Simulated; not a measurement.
# O on a two-dimensional sheet of GeSe of the puckered type: a line through a two-coordinate scan, part 2 of 2

One line of a two-coordinate grid on O on a two-dimensional sheet of GeSe of the puckered type (4 atoms of substrate and one adsorbate in a 1 × 1 cell): position of O5 along the first surface vector, from above Se3 is varied, at position of O5 along the second surface vector, from above Se3 = 0.000.

DFT PBE+D3(BJ), scalar-relativistic, plane waves, PAW. The steps go on from the part before.

### Step 7. The run at (2/6, 0/6) of the map's two axes

input.yaml reads:

```yaml
crystal:
  lattice:
    - [4.2351072793, 0.0, 0.0]
    - [0.0, 3.9620833977, 0.0]
    - [0.0, 0.0, 19.7028722899]
  atoms:
    - { symbol: Ge, position: [0.0706158829, 0.25, 0.3304911327] }
    - { symbol: Ge, position: [0.5706158829, 0.75, 0.2076472734] }
    - { symbol: Se, position: [0.4893841171, 0.75, 0.3351223209] }
    - { symbol: Se, position: [0.9893841171, 0.25, 0.2030160852] }
    - { symbol: O, position: [0.8227174505, 0.75, 0.4772335805], spin: 2.0 }
basis:
  ecutwfc: 420
kpoints:
  mp_grid: { grid: [6, 7, 1] }
hamiltonian:
  xc: pbe
  pseudopotentials: { kind: paw, paw: { folder: soft_1 } }
  dispersion: d3bj
scf:
  occupations: { method: gaussian, width: 0.05 }
output:
  forces: true
  eigenvalues: true
  populations: true
magnetization:
  spin_polarized: true
efield:
  axis: 3
  dipole_correction: true
  ramp_width: 0.04
```

The run is started by

```sh
> dft run input.yaml --threads 2 --pin off --max-ram 6144MiB --backend cpu --events-out ev --progress --plain --runs-dir out
```

Standard output (excerpt; [...] marks lines left out):

```text
Warning: RAYON_NUM_THREADS=2 ignored (pool sized by the plan → 2); use --threads N
[...]
Pseudopotentials: kind: paw
Pseudopotential: Ge, paw, valence charge 14, recommended cutoff 420 eV (normal), <dir>
Pseudopotential: Se, paw, valence charge 16, recommended cutoff 420 eV (normal), <dir>
Pseudopotential: O, paw, valence charge 6, recommended cutoff 420 eV (normal), <dir>
Functional definition: PBE
[...]
Crystal: 5 atoms, lattice volume = 330.611 Å³
Basis set: ecut = 420 eV, 6443 PW (Γ), exchange–correlation on 60×54×270 points (8 copies of the dense FFT grid, shifted against one another)
Bands: 41, of which v1, the nominal top of the filled ones, is band 33 counted from 1 (32 counted from 0)
Symmetry: 2 space group operations
k-points: 16 of 42 (time reversal used)
[...]
Starting moments: Σ|m| = 2 μB on 1 of 5 sites
[...]
Free energy (F): -20092.125409 eV
[...]
E sigma→0 (E₀):  -20092.124257 eV
Entropy (-TS):   -0.002305 eV (-0.461 meV/atom)
Fermi energy:    -1.708076 eV
Dipole field:    D = -0.114321 V/Å  (p = -0.208872 e·Å, saw-weighted, corrected)
Work function:   Φ+ = 6.9356 eV   Φ− = 4.6832 eV
Levels:          The Fermi level and band energies are counted from a zero that moves with the ramp; work functions are not
[...]
--- Forces (eV/Å), atoms counted from 1 ---
  atom   1  Ge    -0.05155884     0.00000000     0.35166358
  atom   2  Ge     0.05995310     0.00000000     0.09414438
  atom   3  Se     0.07924446     0.00000000     0.09454302
  atom   4  Se    -0.04873747     0.00000000    -0.16616592
  atom   5  O     -0.03889729     0.00000000    -0.37420569
[...]
--- Band table (eV; the first three rows and the last of 32) ---
[...]
--- Löwdin populations: 5 sites ---
  site symbol       q [e]    m [muB]
     0     Ge     13.7611     0.0052
     1     Ge     13.8248     0.0331
     2     Se     16.0155     0.0437
     3     Se     16.1004     0.0191
     4      O      6.1311     1.8361
  spilling = 0.002532 (of n_electrons = 66.000000)
```

Run time: 20 s. Hardware: 2 threads of Intel Xeon 6975P-C (Granite Rapids), shared host; peak memory 0.77 GiB.

Read from this run: work function 6.94 eV (top face), 4.68 eV (bottom face); dipole along +c -0.209 e·Å per cell.

### Step 8. The run at (3/6, 0/6) of the map's two axes

Changes to input.yaml since step 7:

```diff
@@ -10,3 +10,3 @@
     - { symbol: Se, position: [0.9893841171, 0.25, 0.2030160852] }
-    - { symbol: O, position: [0.8227174505, 0.75, 0.4772335805], spin: 2.0 }
+    - { symbol: O, position: [0.9893841171, 0.75, 0.4772335805], spin: 2.0 }
 basis:
```

The run is started by

```sh
> dft run input.yaml --threads 2 --pin off --max-ram 6144MiB --backend cpu --events-out ev --progress --plain --runs-dir out
```

Standard output (excerpt; [...] marks lines left out):

```text
Warning: RAYON_NUM_THREADS=2 ignored (pool sized by the plan → 2); use --threads N
[...]
Pseudopotentials: kind: paw
Pseudopotential: Ge, paw, valence charge 14, recommended cutoff 420 eV (normal), <dir>
Pseudopotential: Se, paw, valence charge 16, recommended cutoff 420 eV (normal), <dir>
Pseudopotential: O, paw, valence charge 6, recommended cutoff 420 eV (normal), <dir>
Functional definition: PBE
[...]
Crystal: 5 atoms, lattice volume = 330.611 Å³
Basis set: ecut = 420 eV, 6443 PW (Γ), exchange–correlation on 60×54×270 points (8 copies of the dense FFT grid, shifted against one another)
Bands: 41, of which v1, the nominal top of the filled ones, is band 33 counted from 1 (32 counted from 0)
Symmetry: 2 space group operations
k-points: 16 of 42 (time reversal used)
[...]
Starting moments: Σ|m| = 2 μB on 1 of 5 sites
[...]
Free energy (F): -20092.105543 eV
[...]
E sigma→0 (E₀):  -20092.103786 eV
Entropy (-TS):   -0.003515 eV (-0.703 meV/atom)
Fermi energy:    -1.901610 eV
Dipole field:    D = -0.118404 V/Å  (p = -0.216333 e·Å, saw-weighted, corrected)
Work function:   Φ+ = 7.2081 eV   Φ− = 4.8752 eV
Levels:          The Fermi level and band energies are counted from a zero that moves with the ramp; work functions are not
[...]
--- Forces (eV/Å), atoms counted from 1 ---
  atom   1  Ge     0.00481801     0.00000000     0.34701987
  atom   2  Ge    -0.00260979     0.00000000     0.10400187
  atom   3  Se     0.03760741     0.00000000    -0.03787972
  atom   4  Se    -0.01932124     0.00000000    -0.13850592
  atom   5  O     -0.02049446     0.00000000    -0.27464724
[...]
--- Band table (eV; the first three rows and the last of 32) ---
[...]
--- Löwdin populations: 5 sites ---
  site symbol       q [e]    m [muB]
     0     Ge     13.7566     0.0106
     1     Ge     13.8312     0.0104
     2     Se     16.0209     0.0287
     3     Se     16.0937     0.0259
     4      O      6.1301     1.8309
  spilling = 0.002538 (of n_electrons = 66.000000)
```

It took 36 s on 2 threads of Intel Xeon 6975P-C (Granite Rapids), shared host; peak memory 0.77 GiB.

This gives work function 7.21 eV (top face), 4.88 eV (bottom face); dipole along +c -0.216 e·Å per cell.

### Step 9. The run at (4/6, 0/6) of the map's two axes

Changes to input.yaml since step 8:

```diff
@@ -10,3 +10,3 @@
     - { symbol: Se, position: [0.9893841171, 0.25, 0.2030160852] }
-    - { symbol: O, position: [0.9893841171, 0.75, 0.4772335805], spin: 2.0 }
+    - { symbol: O, position: [1.1560507838, 0.75, 0.4772335805], spin: 2.0 }
 basis:
```

The run is started by

```sh
> dft run input.yaml --threads 2 --pin off --max-ram 6144MiB --backend cpu --events-out ev --progress --plain --runs-dir out
```

Standard output (excerpt; [...] marks lines left out):

```text
[...]
SCF converged after 25 iterations
Magnetization: 1.9065 μB (33.9533 up, 32.0467 down)
Absolute magnetization: 1.9488 μB (∫|ρ↑−ρ↓|, with the PAW one-centre terms)
Spin contamination: 0.0092 ħ² per cell (⟨S²⟩ above its minimum at these occupations)
Per-site moments (μB) at R_I (Å): [(0.007180725684910528, 1.0457189376960017), (0.016158285070721912, 1.0457189376960017), (0.024630824866017417, 1.0457189376960017), (0.013755251966485844, 1.0457189376960017), (1.765894014456094, 1.293495274822004)]
Free energy (F): -20092.117635 eV
[...]
E sigma→0 (E₀):  -20092.115840 eV
Entropy (-TS):   -0.003590 eV (-0.718 meV/atom)
Fermi energy:    -1.819910 eV
Dipole field:    D = -0.121048 V/Å  (p = -0.221164 e·Å, saw-weighted, corrected)
Work function:   Φ+ = 7.1361 eV   Φ− = 4.7511 eV
Levels:          The Fermi level and band energies are counted from a zero that moves with the ramp; work functions are not
[...]
--- Forces (eV/Å), atoms counted from 1 ---
  atom   1  Ge    -0.00874341     0.00000000     0.37086678
  atom   2  Ge     0.01135530     0.00000000     0.10727498
  atom   3  Se    -0.00627591     0.00000000     0.01509756
  atom   4  Se    -0.03317330     0.00000000    -0.17921763
  atom   5  O      0.03684489     0.00000000    -0.31404232
[...]
--- Band table (eV; the first three rows and the last of 32) ---
[...]
--- Löwdin populations: 5 sites ---
  site symbol       q [e]    m [muB]
     0     Ge     13.7562     0.0010
     1     Ge     13.8259     0.0374
     2     Se     16.0153     0.0261
     3     Se     16.0969     0.0220
     4      O      6.1372     1.8222
  spilling = 0.002551 (of n_electrons = 66.000000)
```

Wall time 23 s (2 threads of Intel Xeon 6975P-C (Granite Rapids), shared host); peak memory 0.78 GiB.

Read from this run: work function 7.14 eV (top face), 4.75 eV (bottom face); dipole along +c -0.221 e·Å per cell.

### Step 10. Point (5/6, 0/6) of the map's two axes

Changes to input.yaml since step 9:

```diff
@@ -10,3 +10,3 @@
     - { symbol: Se, position: [0.9893841171, 0.25, 0.2030160852] }
-    - { symbol: O, position: [1.1560507838, 0.75, 0.4772335805], spin: 2.0 }
+    - { symbol: O, position: [1.3227174505, 0.75, 0.4772335805], spin: 2.0 }
 basis:
```

The run is started by

```sh
> dft run input.yaml --threads 2 --pin off --max-ram 6144MiB --backend cpu --events-out ev --progress --plain --runs-dir out
```

Standard output (excerpt; [...] marks lines left out):

```text
[...]
at 6 of the mixer's solves, the last at iteration 17, it left a direction of its history that read negative out of its fit and stepped the other way along it
SCF converged after 27 iterations
an eigenvalue changed by more than its tolerance at an iteration that met the thresholds in force, so the SCF went on 1 time: the last check found none over its tolerance
Magnetization: 1.9997 μB (33.9998 up, 32.0002 down)
Absolute magnetization: 2.0518 μB (∫|ρ↑−ρ↓|, with the PAW one-centre terms)
Spin contamination: 0.0075 ħ² per cell (⟨S²⟩ above its minimum at these occupations)
Per-site moments (μB) at R_I (Å): [(0.0038515413595832364, 1.0457189376960017), (0.04012425342177419, 1.0457189376960017), (0.05059837274701132, 1.0457189376960017), (0.018340322010967188, 1.0457189376960017), (1.7370809357112402, 1.1911344406186957)]
Free energy (F): -20092.146453 eV
[...]
Entropy (-TS):   -0.000205 eV (-0.041 meV/atom)
Fermi energy:    -1.609551 eV
Dipole field:    D = -0.113844 V/Å  (p = -0.208001 e·Å, saw-weighted, corrected)
Work function:   Φ+ = 6.8020 eV   Φ− = 4.5590 eV
Levels:          The Fermi level and band energies are counted from a zero that moves with the ramp; work functions are not
[...]
--- Forces (eV/Å), atoms counted from 1 ---
  atom   1  Ge     0.01766657     0.00000000     0.40176517
  atom   2  Ge     0.07117435     0.00000000     0.06363131
  atom   3  Se    -0.08300272     0.00000000     0.19915722
  atom   4  Se    -0.06372985     0.00000000    -0.20871169
  atom   5  O      0.05788361     0.00000000    -0.45584556
[...]
--- Band table (eV; the first three rows and the last of 32) ---
[...]
--- Löwdin populations: 5 sites ---
  site symbol       q [e]    m [muB]
     0     Ge     13.7623     0.0010
     1     Ge     13.8175     0.0949
     2     Se     16.0050     0.0560
     3     Se     16.1078     0.0268
     4      O      6.1399     1.8203
  spilling = 0.002537 (of n_electrons = 66.000000)
```

It took 40 s on 2 threads of Intel Xeon 6975P-C (Granite Rapids), shared host; peak memory 0.77 GiB.

From the log: gap on the mesh 0.13 eV (a mesh can miss band crossings, so it may be none); dipole along +c -0.208 e·Å per cell.

### Step 11. The line in numbers

What follows sums up all 2 parts.

| position of O5 along the first surface vector, from above Se3 | step | energy (meV) | slope (meV per unit fraction) | band gap on the k-mesh (eV) | magnetic moment (μB per cell) | dipole moment (e·Å) |
| --- | --- | --- | --- | --- | --- | --- |
| 0.000 | 3 | 0 | 2 | 0.23 | 2.000 | −0.222 |
| 0.167 | 6 | 14 | 148 | 0.19 | 2.000 | −0.216 |
| 0.333 | 7 | 43 | 165 | 0.00 | 1.936 | −0.209 |
| 0.500 | 8 | 63 | 87 | 0.00 | 1.904 | −0.216 |
| 0.667 | 9 | 51 | −156 | 0.00 | 1.907 | −0.221 |
| 0.833 | 10 | 22 | −245 | 0.13 | 2.000 | −0.208 |

Energies count from the lowest point of the line. Slopes come from the forces (and the stress, where the cell changes), not from differences of energies.

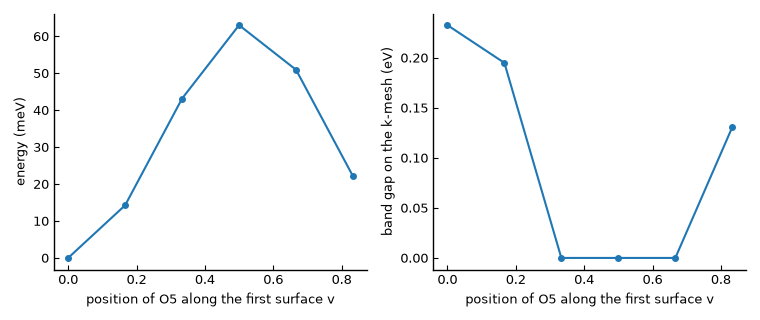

Energy and band gap on the k-mesh along the line.

```tsv
run	outcome
step 4, run with initial_magnetization 15 (against step 3)	converged, 44 SCF cycles; not a sound result
```

In words: The lowest point of the line is at 0.000. The highest point computed, at 0.500, lies 63 meV above the lowest. The gap on the mesh reads zero on part of the line; semilocal functionals close small gaps early. This is one cut through a surface in two coordinates; the map's lowest point lies off it. The host is rigid and the atom is kept to this plane, so wells and barriers of the map are not those of diffusion. The gap on the mesh closes on part of the grid.
